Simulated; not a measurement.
# States across TiC/MgO/Ag

The density of states of TiC/MgO/Ag, layer by layer along the current (PBE). Dotted lines bound the barrier, the dashed one is the Fermi level; the scale's end colour stands for higher values too. The parts are TiC rock salt (001), MgO rock salt (001) and Ag fcc (001). To fit on one net, parts of the stack are strained in the plane by up to 2.4 %. The stack stands between vacuum, so its outermost layers are free surfaces.

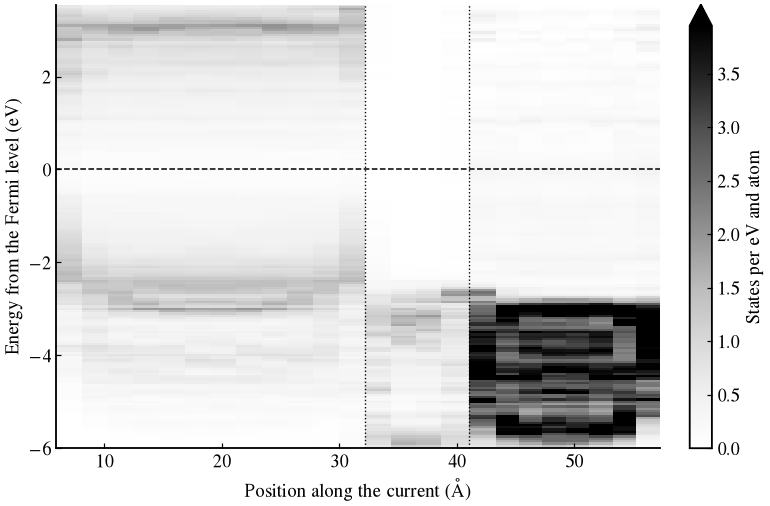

Within 0.15 eV of the Fermi level the layers inside the left electrode have 0.095 to 0.14 states per eV and atom and those inside the right one about 0.26; the barrier's first layer has 0.0099 (Mg/O), its last one 0.059 (Mg/O), and those between them 0.0013 to 0.0052. Only some of the empty bands were computed, so the map stops below the last of them and may lack states near its top.

Cost of the run (SCF, transmission and DOS, PBE, MgTi3Ag2C3O, 40 atoms, k-mesh 10×10×1, cutoff 420 eV): 5.2 min of wall time on 4 threads of Arm Neoverse V1, shared host.
